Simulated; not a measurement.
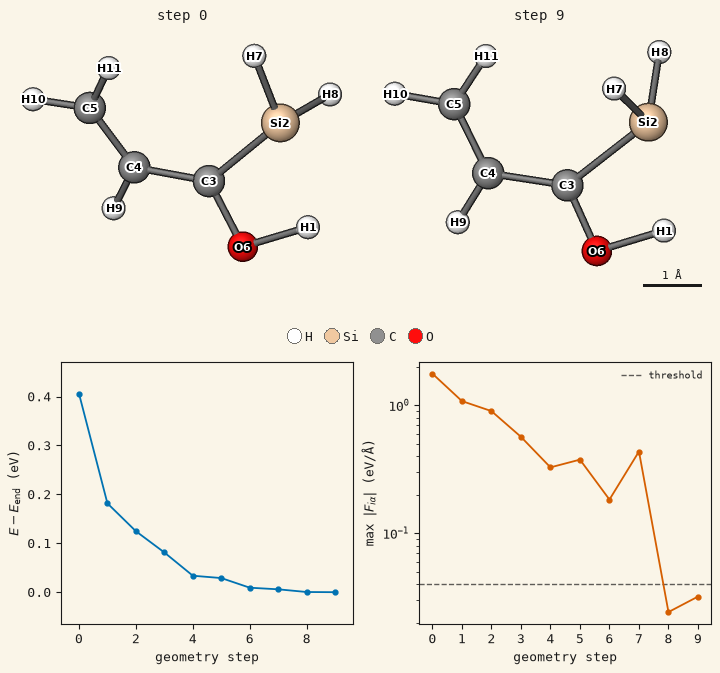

First and last geometry of a constrained relaxation of C₃H₆OSi, with the history of the run. A ball-and-stick model, seen at a tilt.

The reaction that was planned forms H1–O6 and breaks H1–Si2 (atoms numbered from 1 in input order).

Level of theory: RKS PBE0-D4/def2-SVP.

Input file:
```yaml
crystal:
  periodic: [false, false, false]
  atoms:
    - {symbol: H, position_ang: [1.019400, -0.589400, 2.212000]}
    - {symbol: Si, position_ang: [1.528200, 0.614400, 0.761200]}
    - {symbol: C, position_ang: [-0.064600, -0.344200, 0.632800]}
    - {symbol: C, position_ang: [-1.069400, -0.493200, -0.356700]}
    - {symbol: C, position_ang: [-1.210200, 0.350300, -1.389400]}
    - {symbol: O, position_ang: [-0.134100, -1.025400, 1.731900]}
    - {symbol: H, position_ang: [1.737000, 1.790900, -0.084900]}
    - {symbol: H, position_ang: [2.499900, -0.405300, 0.350100]}
    - {symbol: H, position_ang: [-1.749400, -1.328600, -0.234200]}
    - {symbol: H, position_ang: [-1.990500, 0.225300, -2.118800]}
    - {symbol: H, position_ang: [-0.566200, 1.205200, -1.503900]}
basis:
  gaussian: {orbitals: def2-SVP}
hamiltonian: {xc: pbe0, dispersion: d4}
relax: {f_tol: 0.04, max_steps: 150, escape_saddle: false, constraints: [{distance: [0, 5]}, {distance: [0, 1]}]}
```

Command:
```bash
dft run in.yaml --threads 4 --pin off --events-out ev --progress --plain --max-ram 9574MiB
```

Question: Read the history and describe the run.

Answer: It converged. Over 9 geometry steps the energy falls by 0.406 eV. The largest force component left free by the constraints goes from 1.8 to 0.032 eV/Å. H8 moves most after the best rigid fit: 0.88 Å. Largest moves by element: H 0.88 Å, Si 0.24 Å, C 0.21 Å, O 0.10 Å. Near-neighbour distances that change, for instance: Si2–C3 1.863 → 1.968 Å, Si2–H7 1.464 → 1.511 Å, Si2–H8 1.467 → 1.511 Å, C3–O6 1.295 → 1.255 Å. Among the angles between lasting bonds that change: C3–Si2–H7 119.7° → 106.9°, C3–Si2–H8 100.9° → 106.7°, H7–Si2–H8 107.6° → 103.0°. Among other motions, groups turn about Si2–C3 by about 40°.

Run time: the PBE0-D4/def2-SVP run behind this (11 atoms in its input) took 21 s (wall time) on 4 threads of Intel Xeon Platinum 8488C. The host was shared, so the time is rough. The program was a development build.
